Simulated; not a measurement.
## Te2W monolayer (2H) under uniaxial strain along the armchair direction, normal to a, with the width clamped

Wanted: the shifts of the zone-centre modes of Te2W monolayer (2H) with strain.

Main program and level: unnamed code; DFT PBEsol, scalar-relativistic, plane waves, PAW; PAW set soft_1.

**1. Starting point**

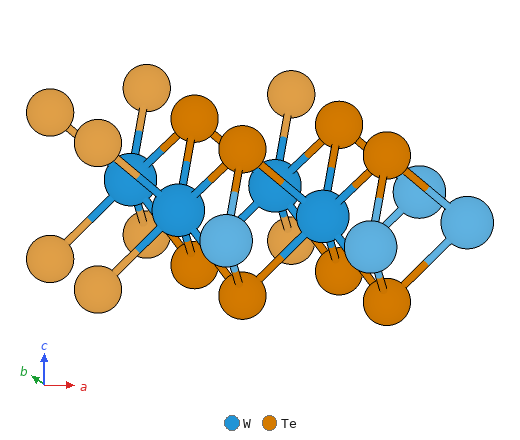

The starting structure, seen slightly off an axis (tungsten blue, tellurium orange). 2×2×1 cells are drawn. Some periodic images of atoms are drawn too.

The cell holds 3 atoms: 1 W and 2 Te. Cell: a = 3.530 Å, b = 3.530 Å, c = 31.000 Å, α = 90.0°, β = 90.0°, γ = 120.0°. Vacuum lies along c. The height across the vacuum is the one that the program set for its solve, not the one typed.

**2. Bringing the structure to rest**

Harmonic phonons are second derivatives at a point where the forces vanish, and they are wanted at zero stress, so atoms and cell are relaxed first. The program lengthens the typed cell of 20.0 Å along the normal to 31.0 Å, as its cut-off of the electrostatics needs, and moves no atom.

Contents of input.yaml:

```yaml
crystal:
  lattice:
    - [3.53, 0.0, 0.0]
    - [-1.765, 3.05707, 0.0]
    - [0.0, 0.0, 20.0]
  atoms:
    - { symbol: W, position: [0.333333, 0.666667, 0.5] }
    - { symbol: Te, position: [0.666667, 0.333333, 0.59] }
    - { symbol: Te, position: [0.666667, 0.333333, 0.41] }
  periodic: [true, true, false]
kpoints:
  mp_grid: { grid: [9, 9, 1] }
hamiltonian:
  xc: pbesol
  pseudopotentials: { kind: paw, paw: { folder: soft_1 }, xc_functional: pbe }
scf:
  occupations: { method: gaussian, width: 0.02 }
output:
  forces: true
  stress: true
  eigenvalues: true
  write_density: true
  write_potential: true
  elf: true
  volumetric_format: npy
relax:
  adjacent_minimum: "off"
  f_tol: 0.005
  max_steps: 80
  cell: { stress_2d_tol: 0.02 }
```

Started as:

```
> dft run input.yaml --threads 4 --pin off --max-ram 16384MiB --backend cpu --events-out ev --progress --plain --runs-dir out
```

Numbers of over 12 decimals in the logs are rounded to 6 here.

Log:

```text
Warning: crystal.periodic: the lattice vector that does not repeat stood 0.000° off the slab's normal, 20.000 Å along it as the deck builds it. The run solves the slab on a vector along the normal, 31.000 Å long, with every atom where it was (on the deck's vector they left 16.40 Å outside them, and the widest stretch free of ions among them is 1.80 Å). A fractional position that the run reports is one of the run's ce [...]
Warning: the atoms were moved onto the symmetric positions of the space group found under crystal.symmetry.tolerance 1.0e-5 (fractional; no operation is sought that the atoms, as they stand in a round, miss by more than twice it, and no atom is moved by as much as it), and the run uses the moved positions. Before a round's move an operation carried an atom to 4.71e-6 Å from where it should land, the largest such dist [...]
crystal.periodic: the lattice vector that does not repeat stood 0.000° off the slab's normal, 20.000 Å along it as the deck builds it. The run solves the slab on a vector along the normal, 31.000 Å long, with every atom where it was (on the deck's vector they left 16.40 Å outside them, and the widest stretch free of ions among them is 1.80 Å). A fractional position that the run reports is one of the run's cell, which [...]
Engine: dft, aarch64-unknown-linux-gnu
Pseudopotentials: kind: paw
Pseudopotential: W, paw, valence charge 14, recommended cutoff 420 eV (normal), soft_1/W.paw
Pseudopotential: Te, paw, valence charge 16, recommended cutoff 420 eV (normal), soft_1/Te.paw
Functional definition: PBEsol
  exchange = pbesol_x
  correlation = pbesol_c
Crystal: 3 atoms, lattice volume = 334.535 Å³
Basis set: ecut = 420 eV, 6481 PW (Γ), exchange–correlation on 48×48×432 points (8 copies of the dense FFT grid, shifted against one another)
Bands: 28, of which v1, the nominal top of the filled ones, is band 23 counted from 1 (22 counted from 0)
Symmetry: 12 space group operations
Space group: P-6m2 (ITA 187), of the structure as read, at distance tolerance 6.9e-5 Å
k-points: 12 of 81 (time reversal used)
Non-local potential: W, projectors of the file, l = 0: 3, l = 1: 2, l = 2: 2, l = 3: 1
Non-local potential: Te, projectors of the file, l = 0: 2, l = 1: 2, l = 2: 2, l = 3: 1
PAW form: soft (Blöchl's): semilocal exchange-correlation on the pseudo side does not see the compensation charge
PAW frozen core: W, regenerated for the run's functional, and the local potential with it (the file was generated under x = pbe(κ = 0.804, μ = 0.219515), c = pbe(β = 0.066725))
PAW frozen core: Te, regenerated for the run's functional, and the local potential with it (the file was generated under x = pbe(κ = 0.804, μ = 0.219515), c = pbe(β = 0.066725))
PAW one-centre angular grid: W, 590 points (default); XC on 64 Gauss nodes
PAW one-centre angular grid: Te, 590 points (default); XC on 64 Gauss nodes
Initial density: superposition of atomic densities (neutral atoms: chi_scale 0, normalization atom)
Initial wavefunctions: pseudopotential atomic-orbital guess
Functional: x = pbesol(κ = 0.804, μ = 0.123457), c = pbesol(β = 0.046)
SCF iter   1: F=—  HF=-24061.426523 eV  |F-HF|=—  |Δ(HF+E_count)|=         —  Δρ=1.42e-2  dr2=2.49e0  ethr=3.10e-3  ⟨swp⟩=20.0  Hψ=2884  notcnv=0
preconditioner: auto → Resta (q_TF=auto, 1.960 Å⁻¹)  ε∞=2.2  [insulator: Δε(μ)=0.866 eV  Ē_g=7.710 eV  σ=0.020 eV  W_gap=1.00  n_scr=18 (ndim 8)  ℏωp=8.6 eV  f_vac=0.744  D(μ)=0.00/eV (n_scr^D=0)  ε∞_Penn≈2.2  vacuum switching on, ρ_ref=4.3e-3 e/Å³]
SCF iter   2: F=—  HF=-24061.217646 eV  |F-HF|=—  |Δ(HF+E_count)|=   2.09e-1  Δρ=1.38e-2  dr2=1.77e0  ethr=3.10e-3  ⟨swp⟩=4.6  Hψ=769  notcnv=0  defer=12
SCF iter   3: F=—  HF=-24060.990137 eV  |F-HF|=—  |Δ(HF+E_count)|=   2.28e-1  Δρ=5.27e-3  dr2=1.72e-1  ethr=3.10e-3  ⟨swp⟩=3.5  Hψ=528  notcnv=0  defer=12
SCF iter   4: F=—  HF=-24060.963251 eV  |F-HF|=—  |Δ(HF+E_count)|=   2.69e-2  Δρ=1.60e-3  dr2=8.30e-3  ethr=3.75e-4  ⟨swp⟩=3.2  Hψ=686  notcnv=0  defer=12
SCF iter   5: F=—  HF=-24060.963010 eV  |F-HF|=—  |Δ(HF+E_count)|=   2.41e-4  Δρ=5.18e-4  dr2=5.61e-4  ethr=1.80e-5  ⟨swp⟩=3.0  Hψ=676  notcnv=0  defer=12
SCF iter   6: F=—  HF=-24060.963134 eV  |F-HF|=—  |Δ(HF+E_count)|=   1.24e-4  Δρ=1.13e-4  dr2=8.81e-5  ethr=1.22e-6  ⟨swp⟩=3.5  Hψ=645  notcnv=0  defer=12
SCF iter   7: F=—  HF=-24060.963221 eV  |F-HF|=—  |Δ(HF+E_count)|=   8.72e-5  Δρ=2.02e-5  dr2=2.63e-6  ethr=1.92e-7  ⟨swp⟩=3.8  Hψ=734  notcnv=0  defer=12
SCF iter   8: F=—  HF=-24060.963225 eV  |F-HF|=—  |Δ(HF+E_count)|=   3.57e-6  Δρ=5.19e-6  dr2=1.54e-7  ethr=5.72e-9  ⟨swp⟩=3.3  Hψ=629  notcnv=0  defer=12
SCF iter   9: F=-24060.963225 eV  HF=-24060.963225 eV  |F-HF|=7.23e-9  |Δ(HF+E_count)|=   1.52e-7  Δρ=1.33e-6  dr2=1.18e-8  ethr=2.17e-10  ⟨swp⟩=28.2  Hψ=3567  notcnv=0
SCF 1 converged in 9 iterations: F = -24060.963225 eV  dr2 = 1.18e-8
  greatest PAW one-centre occupation: 0.999 electrons in one spin orbital (limit 2), on the W atom at site 0 (counted from 0), in its partial waves of l = 0
relax step   1: F+E_penalty+E_count = -24060.96322501 eV  Δ(F+E_penalty+E_count) = +0.000e0 eV  max|allowed force component| = 4.811e-2 eV/Å  Δτ_max = 0.0000 Å  P = -1.176 N/m  Ω = 334.535 Å³  fix = [c, alpha, beta]  reactions: c -0.000 N/m  (9 SCF iters, dr2 threshold 1.00e-7 eV, accepted)
Crystal: 3 atoms, lattice volume = 325.949 Å³
Basis set: ecut = 420 eV, 6361 PW (Γ), exchange–correlation on 48×48×432 points (8 copies of the dense FFT grid, shifted against one another)
Initial density: handed on by an earlier stage of this run
Initial wavefunctions: those handed on with the density
iter 1 solved again at ethr=2.47e-5 eV; its pass at ethr=3.10e-3 eV (dr2=1.14e-2 eV) is discarded
SCF iter   1: F=—  HF=-24060.971589 eV  |F-HF|=—  |Δ(HF+E_count)|=         —  Δρ=7.97e-4  dr2=1.24e-2  ethr=2.47e-5  ⟨swp⟩=3.7  Hψ=2745  notcnv=0
preconditioner: auto → Resta (q_TF=auto, 1.969 Å⁻¹)  ε∞=2.3  [insulator: Δε(μ)=1.227 eV  Ē_g=7.705 eV  σ=0.020 eV  W_gap=1.00  n_scr=18 (ndim 8)  ℏωp=8.7 eV  f_vac=0.749  D(μ)=0.00/eV (n_scr^D=0)  ε∞_Penn≈2.3  vacuum switching on, ρ_ref=4.3e-3 e/Å³]
SCF iter   2: F=—  HF=-24060.971797 eV  |F-HF|=—  |Δ(HF+E_count)|=   2.08e-4  Δρ=1.09e-3  dr2=1.47e-2  ethr=2.47e-5  ⟨swp⟩=4.1  Hψ=669  notcnv=0
SCF iter   3: F=—  HF=-24060.970015 eV  |F-HF|=—  |Δ(HF+E_count)|=   1.78e-3  Δρ=2.54e-4  dr2=1.87e-4  ethr=2.47e-5  ⟨swp⟩=3.0  Hψ=535  notcnv=0
SCF iter   4: F=—  HF=-24060.970003 eV  |F-HF|=—  |Δ(HF+E_count)|=   1.18e-5  Δρ=7.91e-5  dr2=5.77e-5  ethr=4.07e-7  ⟨swp⟩=3.8  Hψ=750  notcnv=0
[...]
SCF 2 converged in 7 iterations: F = -24060.970001 eV  dr2 = 4.85e-8
relax step   2: F+E_penalty+E_count = -24060.97000069 eV  Δ(F+E_penalty+E_count) = -6.776e-3 eV  max|allowed force component| = 7.776e-2 eV/Å  Δτ_max = 0.0101 Å  P = +0.527 N/m  Ω = 325.949 Å³  energy of the carried Pulay correction = +5.588e-4 eV  fix = [c, alpha, beta]  reactions: c +0.000 N/m  (7 SCF iters, dr2 threshold 3.00e-7 eV, accepted)
Crystal: 3 atoms, lattice volume = 327.734 Å³
Basis set: ecut = 420 eV, 6373 PW (Γ), exchange–correlation on 48×48×432 points (8 copies of the dense FFT grid, shifted against one another)
iter 1 solved again at ethr=3.62e-6 eV; its pass at ethr=3.10e-3 eV (dr2=1.67e-3 eV) is discarded
SCF iter   1: F=—  HF=-24060.970915 eV  |F-HF|=—  |Δ(HF+E_count)|=         —  Δρ=3.83e-4  dr2=1.79e-3  ethr=3.62e-6  ⟨swp⟩=3.0  Hψ=2458  notcnv=0
preconditioner: auto → Resta (q_TF=auto, 1.967 Å⁻¹)  ε∞=2.3  [insulator: Δε(μ)=1.223 eV  Ē_g=7.663 eV  σ=0.020 eV  W_gap=1.00  n_scr=18 (ndim 8)  ℏωp=8.7 eV  f_vac=0.749  D(μ)=0.00/eV (n_scr^D=0)  ε∞_Penn≈2.3  vacuum switching on, ρ_ref=4.3e-3 e/Å³]
SCF iter   2: F=—  HF=-24060.971002 eV  |F-HF|=—  |Δ(HF+E_count)|=   8.75e-5  Δρ=4.25e-4  dr2=2.54e-3  ethr=3.62e-6  ⟨swp⟩=3.1  Hψ=603  notcnv=0
SCF iter   3: F=—  HF=-24060.970694 eV  |F-HF|=—  |Δ(HF+E_count)|=   3.08e-4  Δρ=8.58e-5  dr2=2.95e-5  ethr=3.62e-6  ⟨swp⟩=2.9  Hψ=510  notcnv=0
SCF iter   4: F=—  HF=-24060.970764 eV  |F-HF|=—  |Δ(HF+E_count)|=   7.00e-5  Δρ=3.90e-5  dr2=1.75e-5  ethr=6.41e-8  ⟨swp⟩=3.8  Hψ=758  notcnv=0
iter 5 did not close the SCF: its close was put off until two iterations running show no level that it waits for move by more than its bar (scf_convergence_deferred on its scf_iter line)
SCF iter   5: F=-24060.970762 eV  HF=-24060.970762 eV  |F-HF|=3.81e-8  |Δ(HF+E_count)|=   2.25e-6  Δρ=5.30e-6  dr2=9.17e-8  ethr=6.52e-10  ⟨swp⟩=19.6  Hψ=4066  notcnv=0
SCF iter   6: F=-24060.970762 eV  HF=-24060.970762 eV  |F-HF|=1.93e-9  |Δ(HF+E_count)|=   2.64e-9  Δρ=7.21e-7  dr2=4.02e-9  ethr=1.99e-10  ⟨swp⟩=10.9  Hψ=2599  notcnv=0
SCF 3 converged in 6 iterations: F = -24060.970762 eV  dr2 = 4.02e-9
relax step   3: F+E_penalty+E_count = -24060.97076159 eV  Δ(F+E_penalty+E_count) = -7.609e-4 eV  max|allowed force component| = 5.964e-2 eV/Å  Δτ_max = 0.0052 Å  P = -0.085 N/m  Ω = 327.734 Å³  energy of the carried Pulay correction = +4.406e-4 eV  fix = [c, alpha, beta]  reactions: c -0.000 N/m  (6 SCF iters, dr2 threshold 3.00e-7 eV, accepted)
[...]
relax step   4: F+E_penalty+E_count = -24060.97097025 eV  Δ(F+E_penalty+E_count) = -2.087e-4 eV  max|allowed force component| = 6.827e-3 eV/Å  Δτ_max = 0.0055 Å  P = -0.021 N/m  Ω = 328.203 Å³  energy of the carried Pulay correction = +4.098e-4 eV  fix = [c, alpha, beta]  reactions: c -0.000 N/m  (6 SCF iters, dr2 threshold 2.22e-7 eV, accepted)
[...]
relax step   5: F+E_penalty+E_count = -24060.97099390 eV  Δ(F+E_penalty+E_count) = -2.365e-5 eV  max|allowed force component| = 1.060e-4 eV/Å  Δτ_max = 0.0009 Å  P = -0.002 N/m  Ω = 328.006 Å³  energy of the carried Pulay correction = +4.227e-4 eV  fix = [c, alpha, beta]  reactions: c -0.000 N/m  (5 SCF iters, dr2 threshold 2.91e-9 eV, accepted)
Initial wavefunctions: pseudopotential atomic-orbital guess (no wavefunctions were taken with the density)
iter 1 solved again at ethr=7.11e-8 eV; its pass at ethr=3.10e-3 eV (dr2=3.27e-5 eV) is discarded
SCF iter   1: F=—  HF=-24060.970501 eV  |F-HF|=—  |Δ(HF+E_count)|=         —  Δρ=1.39e-5  dr2=1.33e-7  ethr=7.11e-8  ⟨swp⟩=6.8  Hψ=4393  notcnv=0
SCF iter   2: F=—  HF=-24060.970579 eV  |F-HF|=—  |Δ(HF+E_count)|=   7.85e-5  Δρ=6.59e-6  dr2=2.26e-8  ethr=2.90e-10  ⟨swp⟩=4.1  Hψ=902  notcnv=0
SCF iter   3: F=—  HF=-24060.970579 eV  |F-HF|=—  |Δ(HF+E_count)|=   2.13e-8  Δρ=1.34e-6  dr2=2.61e-9  ethr=4.92e-11  ⟨swp⟩=4.0  Hψ=723  notcnv=0
SCF iter   4: F=—  HF=-24060.970579 eV  |F-HF|=—  |Δ(HF+E_count)|=   1.55e-9  Δρ=6.78e-7  dr2=4.63e-9  ethr=5.66e-12  ⟨swp⟩=3.2  Hψ=785  notcnv=0
SCF iter   5: F=—  HF=-24060.970579 eV  |F-HF|=—  |Δ(HF+E_count)|=  5.75e-10  Δρ=1.89e-7  dr2=6.19e-11  ethr=5.66e-12  ⟨swp⟩=2.9  Hψ=473  notcnv=0
SCF iter   6: F=—  HF=-24060.970579 eV  |F-HF|=—  |Δ(HF+E_count)|=  7.28e-11  Δρ=4.67e-8  dr2=6.23e-12  ethr=1.00e-12  ⟨swp⟩=2.2  Hψ=459  notcnv=0
SCF iter   7: F=-24060.970579 eV  HF=-24060.970579 eV  |F-HF|=5.46e-11  |Δ(HF+E_count)|=  4.37e-11  Δρ=7.52e-9  dr2=8.24e-13  ethr=1.00e-12  ⟨swp⟩=12.6  Hψ=2354  notcnv=0
SCF 6 converged in 7 iterations: F = -24060.970579 eV  dr2 = 8.24e-13
relax step   6: F+E_penalty+E_count = -24060.97057916 eV  Δ(F+E_penalty+E_count) = +4.147e-4 eV  max|allowed force component| = 2.652e-4 eV/Å  Δτ_max = 0.0000 Å  P = -0.003 N/m  Ω = 328.006 Å³  fix = [c, alpha, beta]  reactions: c -0.000 N/m  stress off target by 3.30e-3 N/m on what of the cell is left free  SCF on the basis re-selected at this cell (its energy is not comparable with the rows above)  (7 SCF iters)
basis re-selected at this cell: Δ(F+E_penalty+E_count) = +4.147e-4 eV, ΔP = -0.001 N/m vs the last step (what re-selecting the basis moved, of the pressure what is left beyond the Pulay correction that the steps carried, after the strain that the cell walked since its last selection, with what the two solves' SCF thresholds leave and, on support functions, any second-order correction that the steps lacked; it is no m [...]
SCF converged after 7 iterations
Free energy (F): -24060.970579 eV
Harris-Foulkes:  -24060.970579 eV  (|F-HF|=5.46e-11)
Internal energy: -24060.970579 eV  (E = F + TS)
E sigma→0 (E₀):  -24060.970579 eV
Fermi energy:    -4.143460 eV
--- Per-component energies (eV) ---
  E_band       = -1407.323028
  E_kinetic    = 769.809027
  E_local      = -110671.200735  (includes V_loc(G=0)·N_el)
  E_nonlocal   = 115.837681
  E_hartree    = 54886.987936
  E_xc         = -509.256164
  E_vxc        = -435.447981  (∫ρ·V_xc dr)
  E_paw        = -17640.504744  (= ΣΔE_a)
  E_vpaw       = -960.297003  (= ΣTr[D̂ρ^β])
  E_aug_tail   = 0.000315  (compensation charges beyond the density's cutoff)
  E_ewald      = 48986.384623
  E_core_change = 0.971480  (= ΣΔE_core)
  E_smearing   = -0.000000  (= −TS)
  E_closure    = -0.000000  (closes the sum)
  Σ components = -24060.970579   (vs F -24060.970579, Δ=0.00e0)
--- Forces (eV/Å), atoms counted from 1 ---
  atom   1  W      0.00000000    -0.00000000     0.00000000
  atom   2  Te    -0.00000000     0.00000000     0.00026518
  atom   3  Te     0.00000000     0.00000000    -0.00026518
  max |Σ_I F_I| component: 8.10e-17 eV/Å
--- 2D stress c σ (N/m, compression-positive) ---
       -0.003303      -0.000000       0.000000
        0.000000      -0.003303      -0.000000
        0.000000      -0.000000      -0.000000
  P = ½ c Tr σ = -0.0033 N/m
--- Band table (eV; the first three rows and the last of 12) ---
  k-point 0: bands = [... 19 lower, -6.5366, -5.5875, -5.5875, -5.3711, -1.4823 (-1.4823°), -1.4823 (-1.4823°), -1.1917, -1.1917, ... 1 higher]
  k-point 1: bands = [... 19 lower, -6.3801, -5.8469, -5.6209, -5.3821, -2.1391, -2.0551, -1.5554 (-1.5554°), -1.2832, ... 1 higher]
  k-point 2: bands = [... 19 lower, -6.3905, -6.0460, -5.9665, -5.6048, -3.0571, -2.3166, -2.2327, -0.9371, ... 1 higher]
  k-point 11: bands = [... 19 lower, -8.0510, -7.9533, -6.6767, -4.7463, -3.5406, -2.7037, -1.7433, -0.5103, ... 1 higher]
  ° read free of the cell's end (the report's vacuum.weakly_bound_levels)
--- Relaxed structure (5 steps of the walk, 5 accepted, 1 SCFs on fresh bases) ---
  F+E_penalty+E_count = -24060.97057916 eV   max|allowed force component| = 2.652e-4 eV/Å   (the final SCF, on the basis selected at the relaxed cell)
  cell:  # Å, volume = 328.0060 Å³
    - [3.495382, 0, 0]
    - [-1.747691, 3.027090, 0]
    - [0, 0, 31.0]
  atoms:
    - { symbol: W, position: [0.333333, 0.666667, 0.322581] }
    - { symbol: Te, position: [0.666667, 0.333333, 0.380992] }
    - { symbol: Te, position: [0.666667, 0.333333, 0.264169] }
```

It took 23 s on 4 threads of Arm Neoverse V2, shared host; peak memory 0.63 GiB.

Relaxation path:

| step | energy less that of the first step (eV) | largest force component (eV/Å) | volume (Å³) |
| --- | --- | --- | --- |
| 1 | 0.0000 | 0.0481 | 334.54 |
| 2 | -0.0068 | 0.0778 | 325.95 |
| 3 | -0.0075 | 0.0596 | 327.73 |
| 4 | -0.0077 | 0.0068 | 328.20 |
| 5 | -0.0078 | 0.0001 | 328.01 |
| 6* | -0.0074 | 0.0003 | 328.01 |

Relaxation steps marked * repeat the geometry before them on a plane-wave basis chosen anew for their cell, so energy and pressure can jump there.

The run keeps the 12 symmetry operations that it works with, so distortions that break them were not tested.

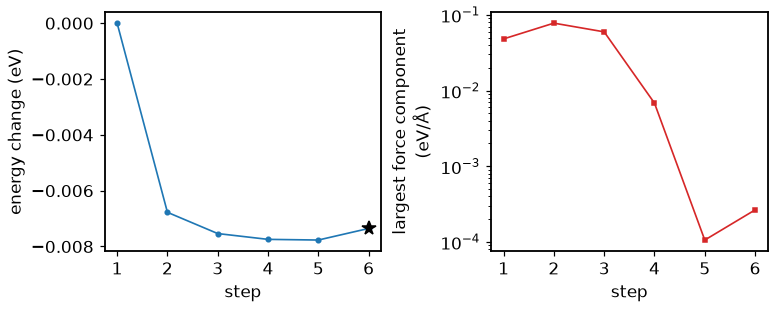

Energy and largest force along the relaxation. Stars mark steps on a basis chosen anew.

| cell as run | before | after | change |
| --- | --- | --- | --- |
| a (Å) | 3.530 | 3.495 | -1.0 % |
| b (Å) | 3.530 | 3.495 | -1.0 % |

The atoms that moved most (Å, along periodic axes as changes of fractional coordinates times the final cell, across vacuum about the mean position):

| atom | dx | dy | dz | length |
| --- | --- | --- | --- | --- |
| Te3 | 0.000 | 0.000 | -0.011 | 0.011 |
| Te2 | 0.000 | 0.000 | 0.011 | 0.011 |

Final coordinates:

```cif
data_structure
_symmetry_space_group_name_H-M 'P 1'
_symmetry_Int_Tables_number 1
_cell_length_a 3.4954
_cell_length_b 3.4954
_cell_length_c 31.0000
_cell_angle_alpha 90.000
_cell_angle_beta 90.000
_cell_angle_gamma 120.000
_cell_volume 328.01
loop_
_atom_site_label
_atom_site_type_symbol
_atom_site_fract_x
_atom_site_fract_y
_atom_site_fract_z
_atom_site_occupancy
W1 W 0.33333 0.66667 0.32258 1
Te2 Te 0.66667 0.33333 0.38099 1
Te3 Te 0.66667 0.33333 0.26417 1
```

This step gave:

```
gap on the k-mesh : 1.206 eV
area per atom     : 3.527 Å²
```

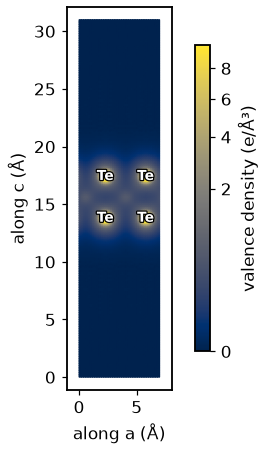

Valence density in the ac plane at fractional y = 0.333, with atoms of Te within 0.2 Å of it. It is the smooth field of the valence electrons, not physical close to the nuclei. The colour scale is stretched toward low values.

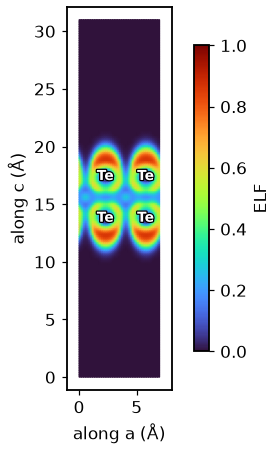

ELF in the ac plane at fractional y = 0.333, with atoms of Te within 0.2 Å of it. It is the smooth field of the valence electrons, not physical close to the nuclei.

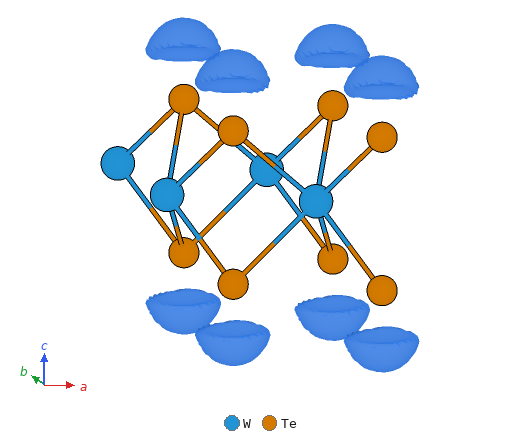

Surface of ELF = 0.78. 2×2×1 cells are drawn.

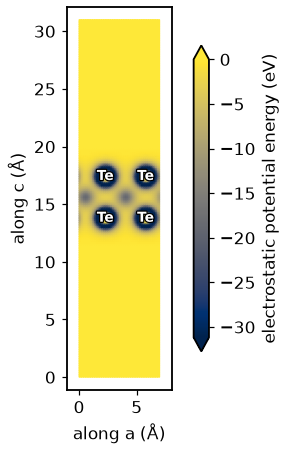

Electrostatic potential energy in the ac plane at fractional y = 0.333, with atoms of Te within 0.2 Å of it. With pseudopotentials it is smooth inside the atoms' cores, unlike the true potential.

The cell shrank by 1.0 % in its periodic edges. First to last step the energy falls by 0.007 eV, across changes of basis; the largest move, 0.011 Å, is that of Te3 and 1 other atom alike.

[end of part 1 of 3]

[Logs are printed without paths, hosts, clocks, repeated set-up lines and the standing remarks that a program may print on its own settings, such as how far it seeks lower states.]

[Hosts, paths, dates, database ids (printed as entryN), source tags and the programs' standing remarks are cut or masked in the printed files.]
